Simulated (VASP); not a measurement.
## Geometry relaxation, with input and output: AlInSbAs (part 1 of 6)

- system: AlInSbAs (interface cell, 16 atoms in the cell)
- method: Kohn-Sham DFT of a periodic cell, LDA, VASP PAW LDA potentials, recommended, no spin polarisation (VASP 6.6.1)

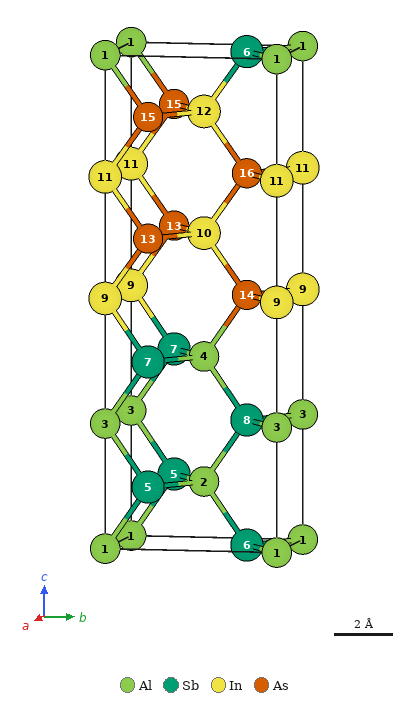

**Figure 1.** The input geometry (ball-and-stick view of the cell of the calculation, seen slightly off an axis; atoms are numbered from 1 in the order of the input). An atom can appear more than once, as a periodic image.

INCAR:
```
PREC     = Accurate       # precision mode
ENCUT    = 220            # plane-wave cutoff, eV
EDIFF    = 1E-7           # SCF threshold, eV
ISMEAR   = 0              # smearing method
SIGMA    = 0.05           # smearing width, eV
LREAL    = False          # projectors in reciprocal space
LASPH    = True           # aspherical terms in the spheres
NELM     = 60             # most SCF steps
ALGO     = Normal         # electronic algorithm
ISIF     = 3              # what is computed and relaxed
LWAVE    = False          # write WAVECAR
LCHARG   = False          # write CHGCAR
GGA      = CA             # functional
IBRION   = 2              # ionic algorithm
NSW      = 60             # ionic steps
EDIFFG   = -0.02          # ionic threshold
LATTICE_CONSTRAINTS= .FALSE. .FALSE. .TRUE.
KPAR     = 2
```

KPOINTS:
```
regular mesh
0
Gamma
  3 2 1
```

POSCAR:
```
AlInSbAs
1.0
    4.3459368256      0.0000000000      0.0000000000
    0.0000000000      6.1460828000      0.0000000000
    0.0000000000      0.0000000000     17.3846693357
Al Sb In As
4 4 4 4
Direct
    0.0000000000      0.0000000000      0.0000000000
    0.5000000000      0.5000000000      0.1267431112
    0.0000000000      0.0000000000      0.2534862225
    0.5000000000      0.5000000000      0.3802293337
    0.0000000000      0.2500000000      0.1267431112
    0.5000000000      0.7500000000      0.0000000000
    0.0000000000      0.2500000000      0.3802293337
    0.5000000000      0.7500000000      0.2534862225
    0.0000000000      0.0000000000      0.5069724449
    0.5000000000      0.5000000000      0.6302293337
    0.0000000000      0.0000000000      0.7534862225
    0.5000000000      0.5000000000      0.8767431112
    0.0000000000      0.2500000000      0.6302293337
    0.5000000000      0.7500000000      0.5069724449
    0.0000000000      0.2500000000      0.8767431112
    0.5000000000      0.7500000000      0.7534862225
```

Machine: 8 threads of Intel Xeon @ 2.90GHz (Ice Lake), 360 GiB of memory available, shared host.

Launch command:
```bash
cat potpaw_LDA.64/Al/POTCAR potpaw_LDA.64/Sb/POTCAR potpaw_LDA.64/In_d/POTCAR potpaw_LDA.64/As/POTCAR > POTCAR
mpirun -np 8 vasp_std > vasp.out
```

OSZICAR:
```
N       E                     dE             d eps       ncg     rms          rms(c)
DAV:   1     0.525455026524E+03    0.52546E+03   -0.26877E+04   528   0.770E+02
DAV:   2    -0.232736755935E+02   -0.54873E+03   -0.53441E+03   568   0.255E+02
DAV:   3    -0.723561863684E+02   -0.49083E+02   -0.48623E+02   616   0.914E+01
DAV:   4    -0.738866831604E+02   -0.15305E+01   -0.15235E+01   600   0.175E+01
DAV:   5    -0.739455560045E+02   -0.58873E-01   -0.58851E-01   752   0.301E+00    0.119E+01
DAV:   6    -0.722763486033E+02    0.16692E+01   -0.28927E+00   688   0.101E+01    0.701E+00
DAV:   7    -0.719898545101E+02    0.28649E+00   -0.19541E+00   696   0.451E+00    0.132E+00
DAV:   8    -0.719516028517E+02    0.38252E-01   -0.21706E-01   656   0.255E+00    0.895E-01
DAV:   9    -0.719528016399E+02   -0.11988E-02   -0.29578E-02   568   0.491E-01    0.685E-01
DAV:  10    -0.719524174497E+02    0.38419E-03   -0.21395E-03   688   0.260E-01    0.319E-01
DAV:  11    -0.719524044831E+02    0.12967E-04   -0.94872E-04   592   0.105E-01    0.110E-01
DAV:  12    -0.719523113458E+02    0.93137E-04   -0.17987E-04   680   0.513E-02    0.554E-02
DAV:  13    -0.719523002001E+02    0.11146E-04   -0.15006E-04   664   0.370E-02    0.277E-02
DAV:  14    -0.719523007970E+02   -0.59682E-06   -0.10063E-05   720   0.160E-02    0.194E-02
DAV:  15    -0.719523004901E+02    0.30685E-06   -0.45854E-07   496   0.299E-03    0.950E-03
DAV:  16    -0.719522998615E+02    0.62866E-06   -0.18720E-06   544   0.365E-03    0.216E-03
DAV:  17    -0.719522998942E+02   -0.32736E-07   -0.28651E-07   440   0.190E-03
   1 F= -.71952300E+02 E0= -.71952255E+02  d E =-.719523E+02
       N       E                     dE             d eps       ncg     rms          rms(c)
DAV:   1    -0.727888160750E+02   -0.83652E+00   -0.50872E+01   616   0.307E+01    0.497E+00
DAV:   2    -0.724452352543E+02    0.34358E+00   -0.27678E+00   736   0.110E+01    0.215E+00
DAV:   3    -0.723288841699E+02    0.11635E+00   -0.39102E-01   712   0.415E+00    0.985E-01
DAV:   4    -0.723188873411E+02    0.99968E-02   -0.48382E-02   592   0.110E+00    0.670E-01
DAV:   5    -0.723143403824E+02    0.45470E-02   -0.98418E-03   672   0.553E-01    0.242E-01
DAV:   6    -0.723142380719E+02    0.10231E-03   -0.22848E-03   648   0.261E-01    0.149E-01
DAV:   7    -0.723142369626E+02    0.11093E-05   -0.43894E-04   656   0.936E-02    0.470E-02
DAV:   8    -0.723142334981E+02    0.34645E-05   -0.57557E-05   632   0.461E-02    0.157E-02
DAV:   9    -0.723142332981E+02    0.19995E-06   -0.12832E-05   736   0.174E-02    0.135E-02
DAV:  10    -0.723142333718E+02   -0.73660E-07   -0.12117E-06   544   0.539E-03    0.372E-03
DAV:  11    -0.723142333312E+02    0.40582E-07   -0.22960E-07   440   0.346E-03
   2 F= -.72314233E+02 E0= -.72314231E+02  d E =-.361933E+00
       N       E                     dE             d eps       ncg     rms          rms(c)
DAV:   1    -0.723806865538E+02   -0.66453E-01   -0.44988E+00   656   0.969E+00    0.136E+00
DAV:   2    -0.723441323786E+02    0.36554E-01   -0.18761E-01   728   0.323E+00    0.606E-01
DAV:   3    -0.723334075952E+02    0.10725E-01   -0.34552E-02   712   0.121E+00    0.228E-01
DAV:   4    -0.723329050312E+02    0.50256E-03   -0.48399E-03   592   0.351E-01    0.159E-01
DAV:   5    -0.723326584199E+02    0.24661E-03   -0.59631E-04   728   0.135E-01    0.751E-02
DAV:   6    -0.723326387183E+02    0.19702E-04   -0.11950E-04   688   0.569E-02    0.372E-02
DAV:   7    -0.723326370104E+02    0.17079E-05   -0.21765E-05   616   0.207E-02    0.939E-03
DAV:   8    -0.723326371209E+02   -0.11052E-06   -0.31386E-06   584   0.103E-02    0.302E-03
DAV:   9    -0.723326370874E+02    0.33466E-07   -0.31449E-07   488   0.336E-03
   3 F= -.72332637E+02 E0= -.72332635E+02  d E =-.380337E+00
       N       E                     dE             d eps       ncg     rms          rms(c)
DAV:   1    -0.723835255991E+02   -0.50888E-01   -0.15374E+01   576   0.145E+01    0.163E+00
DAV:   2    -0.724126665966E+02   -0.29141E-01   -0.59739E-01   632   0.380E+00    0.581E-01
DAV:   3    -0.724056350252E+02    0.70316E-02   -0.31391E-02   744   0.983E-01    0.405E-01
DAV:   4    -0.724039751446E+02    0.16599E-02   -0.38224E-03   624   0.327E-01    0.183E-01
DAV:   5    -0.724035187225E+02    0.45642E-03   -0.10784E-03   656   0.224E-01    0.564E-02
DAV:   6    -0.724035232213E+02   -0.44987E-05   -0.26483E-04   608   0.863E-02    0.369E-02
DAV:   7    -0.724035227193E+02    0.50194E-06   -0.17665E-05   728   0.214E-02    0.224E-02
DAV:   8    -0.724035224671E+02    0.25216E-06   -0.28870E-06   648   0.119E-02    0.360E-03
DAV:   9    -0.724035224579E+02    0.92623E-08   -0.85109E-07   560   0.516E-03
   4 F= -.72403522E+02 E0= -.72403489E+02  d E =-.708854E-01
       N       E                     dE             d eps       ncg     rms          rms(c)
DAV:   1    -0.724035895108E+02   -0.67044E-04   -0.27443E-02   552   0.585E-01    0.734E-02
DAV:   2    -0.724036579222E+02   -0.68411E-04   -0.12057E-03   608   0.167E-01    0.251E-02
DAV:   3    -0.724036455677E+02    0.12355E-04   -0.64931E-05   776   0.436E-02    0.202E-02
DAV:   4    -0.724036424111E+02    0.31566E-05   -0.65165E-06   608   0.191E-02    0.934E-03
DAV:   5    -0.724036412988E+02    0.11123E-05   -0.31821E-06   680   0.123E-02    0.277E-03
DAV:   6    -0.724036413154E+02   -0.16598E-07   -0.60188E-07   512   0.442E-03
   5 F= -.72403641E+02 E0= -.72403605E+02  d E =-.710042E-01
       N       E                     dE             d eps       ncg     rms          rms(c)
DAV:   1    -0.724103094650E+02   -0.66682E-02   -0.17999E+00   552   0.428E+00    0.442E-01
DAV:   2    -0.724159197182E+02   -0.56103E-02   -0.65284E-02   728   0.122E+00    0.194E-01
DAV:   3    -0.724154066707E+02    0.51305E-03   -0.11621E-03   720   0.296E-01    0.131E-01
DAV:   4    -0.724151994904E+02    0.20718E-03   -0.78146E-04   696   0.184E-01    0.556E-02
DAV:   5    -0.724151963195E+02    0.31709E-05   -0.95655E-05   648   0.643E-02    0.367E-02
DAV:   6    -0.724151907029E+02    0.56166E-05   -0.12687E-05   768   0.252E-02    0.222E-02
DAV:   7    -0.724151889576E+02    0.17453E-05   -0.59487E-06   752   0.215E-02    0.441E-03
DAV:   8    -0.724151891183E+02   -0.16069E-06   -0.22566E-06   584   0.978E-03    0.267E-03
DAV:   9    -0.724151891117E+02    0.65957E-08   -0.90722E-08   352   0.195E-03
   6 F= -.72415189E+02 E0= -.72415163E+02  d E =-.115478E-01
       N       E                     dE             d eps       ncg     rms          rms(c)
DAV:   1    -0.724150037890E+02    0.18533E-03   -0.10142E+00   552   0.322E+00    0.334E-01
DAV:   2    -0.724181842923E+02   -0.31805E-02   -0.37032E-02   720   0.911E-01    0.145E-01
DAV:   3    -0.724178982794E+02    0.28601E-03   -0.64866E-04   720   0.221E-01    0.985E-02
DAV:   4    -0.724177821775E+02    0.11610E-03   -0.45235E-04   696   0.140E-01    0.417E-02
DAV:   5    -0.724177804020E+02    0.17755E-05   -0.55327E-05   640   0.502E-02    0.275E-02
DAV:   6    -0.724177772910E+02    0.31110E-05   -0.71961E-06   768   0.185E-02    0.167E-02
DAV:   7    -0.724177763265E+02    0.96444E-06   -0.31668E-06   712   0.146E-02    0.330E-03
DAV:   8    -0.724177764043E+02   -0.77756E-07   -0.11413E-06   584   0.677E-03    0.198E-03
DAV:   9    -0.724177764018E+02    0.24811E-08   -0.54048E-08   352   0.142E-03
   7 F= -.72417776E+02 E0= -.72417757E+02  d E =-.141351E-01
       N       E                     dE             d eps       ncg     rms          rms(c)
DAV:   1    -0.724210741161E+02   -0.32977E-02   -0.80124E-01   536   0.285E+00    0.268E-01
DAV:   2    -0.724231885027E+02   -0.21144E-02   -0.25098E-02   720   0.717E-01    0.124E-01
DAV:   3    -0.724230260523E+02    0.16245E-03   -0.40053E-04   720   0.163E-01    0.850E-02
DAV:   4    -0.724229481066E+02    0.77946E-04   -0.21846E-04   696   0.104E-01    0.349E-02
DAV:   5    -0.724229459183E+02    0.21883E-05   -0.27898E-05   632   0.331E-02    0.221E-02
DAV:   6    -0.724229439803E+02    0.19380E-05   -0.41456E-06   736   0.137E-02    0.103E-02
DAV:   7    -0.724229437692E+02    0.21116E-06   -0.11837E-06   712   0.709E-03    0.215E-03
DAV:   8    -0.724229437783E+02   -0.91677E-08   -0.23820E-07   432   0.324E-03
   8 F= -.72422944E+02 E0= -.72422925E+02  d E =-.516738E-02
       N       E                     dE             d eps       ncg     rms          rms(c)
DAV:   1    -0.724157887153E+02    0.71551E-02   -0.72674E+00   536   0.875E+00    0.819E-01
DAV:   2    -0.724349490997E+02   -0.19160E-01   -0.22841E-01   688   0.210E+00    0.329E-01
DAV:   3    -0.724338574847E+02    0.10916E-02   -0.61077E-03   760   0.464E-01    0.270E-01
DAV:   4    -0.724332722700E+02    0.58521E-03   -0.14644E-03   680   0.254E-01    0.107E-01
DAV:   5    -0.724332170730E+02    0.55197E-04   -0.22267E-04   648   0.836E-02    0.536E-02
DAV:   6    -0.724332017883E+02    0.15285E-04   -0.33892E-05   752   0.396E-02    0.202E-02
DAV:   7    -0.724332016248E+02    0.16355E-06   -0.10303E-05   568   0.177E-02    0.555E-03
DAV:   8    -0.724332016227E+02    0.21046E-08   -0.11158E-06   624   0.652E-03    0.305E-03
DAV:   9    -0.724332016237E+02   -0.10186E-08   -0.15198E-07   384   0.205E-03
   9 F= -.72433202E+02 E0= -.72433185E+02  d E =-.154252E-01
       N       E                     dE             d eps       ncg     rms          rms(c)
DAV:   1    -0.723615498512E+02    0.71652E-01   -0.29613E+01   544   0.182E+01    0.163E+00
DAV:   2    -0.724351779243E+02   -0.73628E-01   -0.89152E-01   640   0.407E+00    0.562E-01
DAV:   3    -0.724324244752E+02    0.27534E-02   -0.33855E-02   752   0.859E-01    0.554E-01
DAV:   4    -0.724306710010E+02    0.17535E-02   -0.36679E-03   632   0.401E-01    0.234E-01
DAV:   5    -0.724302222654E+02    0.44874E-03   -0.12360E-03   648   0.217E-01    0.763E-02
DAV:   6    -0.724301935934E+02    0.28672E-04   -0.21530E-04   664   0.777E-02    0.449E-02
DAV:   7    -0.724301916502E+02    0.19432E-05   -0.31238E-05   648   0.332E-02    0.167E-02
DAV:   8    -0.724301912818E+02    0.36841E-06   -0.47575E-06   680   0.147E-02    0.948E-03
DAV:   9    -0.724301913167E+02   -0.34937E-07   -0.17563E-06   632   0.514E-03    0.254E-03
DAV:  10    -0.724301912715E+02    0.45247E-07   -0.16196E-07   376   0.225E-03
  10 F= -.72430191E+02 E0= -.72430176E+02  d E =-.124149E-01
       N       E                     dE             d eps       ncg     rms          rms(c)
DAV:   1    -0.724164657963E+02    0.13726E-01   -0.10276E+01   520   0.988E+00    0.872E-01
DAV:   2    -0.724386577140E+02   -0.22192E-01   -0.26959E-01   688   0.249E+00    0.382E-01
DAV:   3    -0.724366462744E+02    0.20114E-02   -0.66398E-03   760   0.518E-01    0.277E-01
DAV:   4    -0.724358351212E+02    0.81115E-03   -0.17045E-03   680   0.283E-01    0.123E-01
DAV:   5    -0.724357505675E+02    0.84554E-04   -0.30709E-04   624   0.105E-01    0.623E-02
DAV:   6    -0.724357273723E+02    0.23195E-04   -0.73107E-05   712   0.556E-02    0.221E-02
DAV:   7    -0.724357281695E+02   -0.79720E-06   -0.16045E-05   568   0.218E-02    0.757E-03
DAV:   8    -0.724357281104E+02    0.59077E-07   -0.17313E-06   704   0.709E-03    0.530E-03
DAV:   9    -0.724357281162E+02   -0.57953E-08   -0.31809E-07   464   0.281E-03
  11 F= -.72435728E+02 E0= -.72435712E+02  d E =-.179517E-01
       N       E                     dE             d eps       ncg     rms          rms(c)
DAV:   1    -0.724384674671E+02   -0.27394E-02   -0.33517E-01   520   0.196E+00    0.213E-01
DAV:   2    -0.724391222817E+02   -0.65481E-03   -0.12361E-02   648   0.529E-01    0.875E-02
DAV:   3    -0.724389748308E+02    0.14745E-03   -0.61310E-04   728   0.146E-01    0.632E-02
DAV:   4    -0.724389284993E+02    0.46331E-04   -0.10443E-04   712   0.579E-02    0.256E-02
DAV:   5    -0.724389197995E+02    0.86999E-05   -0.24911E-05   648   0.292E-02    0.965E-03
DAV:   6    -0.724389198724E+02   -0.72952E-07   -0.52208E-06   608   0.117E-02    0.573E-03
DAV:   7    -0.724389198518E+02    0.20571E-07   -0.34297E-07   512   0.328E-03
  12 F= -.72438920E+02 E0= -.72438906E+02  d E =-.319174E-02
       N       E                     dE             d eps       ncg     rms          rms(c)
DAV:   1    -0.724408641061E+02   -0.19442E-02   -0.30065E+00   520   0.581E+00    0.637E-01
DAV:   2    -0.724467649376E+02   -0.59008E-02   -0.11101E-01   664   0.160E+00    0.274E-01
DAV:   3    -0.724453551539E+02    0.14098E-02   -0.45070E-03   696   0.428E-01    0.184E-01
DAV:   4    -0.724448722336E+02    0.48292E-03   -0.11543E-03   704   0.197E-01    0.750E-02
DAV:   5    -0.724448223455E+02    0.49888E-04   -0.23786E-04   592   0.760E-02    0.309E-02
DAV:   6    -0.724448193268E+02    0.30187E-05   -0.31451E-05   664   0.290E-02    0.190E-02
DAV:   7    -0.724448192856E+02    0.41218E-07   -0.50464E-06   640   0.118E-02    0.456E-03
DAV:   8    -0.724448192574E+02    0.28145E-07   -0.67801E-07   576   0.510E-03
  13 F= -.72444819E+02 E0= -.72444810E+02  d E =-.909114E-02
       N       E                     dE             d eps       ncg     rms          rms(c)
DAV:   1    -0.724249036734E+02    0.19916E-01   -0.11994E+01   512   0.115E+01    0.127E+00
DAV:   2    -0.724477023233E+02   -0.22799E-01   -0.43713E-01   680   0.325E+00    0.564E-01
DAV:   3    -0.724418488778E+02    0.58534E-02   -0.14935E-02   704   0.839E-01    0.355E-01
DAV:   4    -0.724397374592E+02    0.21114E-02   -0.53090E-03   672   0.439E-01    0.148E-01
DAV:   5    -0.724396218505E+02    0.11561E-03   -0.10764E-03   592   0.155E-01    0.659E-02
DAV:   6    -0.724396024252E+02    0.19425E-04   -0.12396E-04   728   0.635E-02    0.428E-02
DAV:   7    -0.724396023152E+02    0.11003E-06   -0.24159E-05   640   0.234E-02    0.939E-03
DAV:   8    -0.724396021678E+02    0.14739E-06   -0.31530E-06   592   0.104E-02    0.484E-03
DAV:   9    -0.724396021200E+02    0.47810E-07   -0.66579E-07   592   0.534E-03
  14 F= -.72439602E+02 E0= -.72439598E+02  d E =-.387400E-02
       N       E                     dE             d eps       ncg     rms          rms(c)
DAV:   1    -0.724385682659E+02    0.10339E-02   -0.65313E+00   544   0.903E+00    0.914E-01
DAV:   2    -0.724492428533E+02   -0.10675E-01   -0.22537E-01   624   0.228E+00    0.367E-01
DAV:   3    -0.724465961954E+02    0.26467E-02   -0.13650E-02   712   0.659E-01    0.269E-01
DAV:   4    -0.724458941281E+02    0.70207E-03   -0.15800E-03   680   0.207E-01    0.114E-01
DAV:   5    -0.724456717617E+02    0.22237E-03   -0.52189E-04   672   0.161E-01    0.359E-02
DAV:   6    -0.724456817694E+02   -0.10008E-04   -0.14776E-04   600   0.737E-02    0.290E-02
DAV:   7    -0.724456812177E+02    0.55169E-06   -0.10884E-05   784   0.199E-02    0.164E-02
DAV:   8    -0.724456810430E+02    0.17471E-06   -0.15087E-06   616   0.809E-03    0.704E-03
DAV:   9    -0.724456809893E+02    0.53742E-07   -0.70676E-07   560   0.517E-03
  15 F= -.72445681E+02 E0= -.72445674E+02  d E =-.995287E-02
       N       E                     dE             d eps       ncg     rms          rms(c)
DAV:   1    -0.724476178426E+02   -0.19368E-02   -0.69480E-01   512   0.253E+00    0.174E-01
DAV:   2    -0.724491229216E+02   -0.15051E-02   -0.16197E-02   680   0.613E-01    0.716E-02
DAV:   3    -0.724490785681E+02    0.44354E-04   -0.33056E-04   736   0.132E-01    0.564E-02
DAV:   4    -0.724490562394E+02    0.22329E-04   -0.59794E-05   672   0.504E-02    0.284E-02
DAV:   5    -0.724490529163E+02    0.33230E-05   -0.11499E-05   688   0.229E-02    0.135E-02
DAV:   6    -0.724490523946E+02    0.52177E-06   -0.29530E-06   688   0.113E-02    0.443E-03
DAV:   7    -0.724490523995E+02   -0.49531E-08   -0.31062E-07   456   0.442E-03
  16 F= -.72449052E+02 E0= -.72449043E+02  d E =-.337141E-02
       N       E                     dE             d eps       ncg     rms          rms(c)
DAV:   1    -0.724457337555E+02    0.33186E-02   -0.29377E+00   512   0.524E+00    0.384E-01
DAV:   2    -0.724527269942E+02   -0.69932E-02   -0.75385E-02   704   0.134E+00    0.168E-01
DAV:   3    -0.724524923835E+02    0.23461E-03   -0.12189E-03   712   0.317E-01    0.122E-01
DAV:   4    -0.724523761438E+02    0.11624E-03   -0.40658E-04   680   0.140E-01    0.577E-02
DAV:   5    -0.724523685138E+02    0.76299E-05   -0.49620E-05   664   0.550E-02    0.349E-02
DAV:   6    -0.724523657280E+02    0.27858E-05   -0.96825E-06   720   0.221E-02    0.150E-02
DAV:   7    -0.724523654812E+02    0.24680E-06   -0.20805E-06   688   0.916E-03    0.252E-03
DAV:   8    -0.724523654730E+02    0.82582E-08   -0.21355E-07   400   0.444E-03
  17 F= -.72452365E+02 E0= -.72452348E+02  d E =-.668448E-02
       N       E                     dE             d eps       ncg     rms          rms(c)
DAV:   1    -0.724522644040E+02    0.10108E-03   -0.92855E-02   512   0.928E-01    0.616E-02
DAV:   2    -0.724524526904E+02   -0.18829E-03   -0.20233E-03   640   0.213E-01    0.219E-02
DAV:   3    -0.724524488423E+02    0.38481E-05   -0.54427E-05   760   0.426E-02    0.205E-02
DAV:   4    -0.724524468029E+02    0.20394E-05   -0.41781E-06   696   0.124E-02    0.115E-02
DAV:   5    -0.724524459433E+02    0.85958E-06   -0.21125E-06   664   0.987E-03    0.328E-03
DAV:   6    -0.724524459130E+02    0.30353E-07   -0.52701E-07   568   0.399E-03
  18 F= -.72452446E+02 E0= -.72452426E+02  d E =-.676492E-02
       N       E                     dE             d eps       ncg     rms          rms(c)
DAV:   1    -0.724534363442E+02   -0.99040E-03   -0.28738E-01   520   0.168E+00    0.145E-01
DAV:   2    -0.724541820962E+02   -0.74575E-03   -0.83499E-03   712   0.434E-01    0.682E-02
DAV:   3    -0.724541254794E+02    0.56617E-04   -0.11870E-04   696   0.772E-02    0.467E-02
DAV:   4    -0.724540999641E+02    0.25515E-04   -0.57355E-05   704   0.518E-02    0.200E-02
DAV:   5    -0.724540988521E+02    0.11120E-05   -0.10627E-05   600   0.167E-02    0.114E-02
```

The LDA cell relaxation behind this (16 atoms in its input) took 3.7 min of wall time on 8 MPI ranks of Intel Xeon Platinum 8375C (Ice Lake). The machine was shared, so the time is rough.
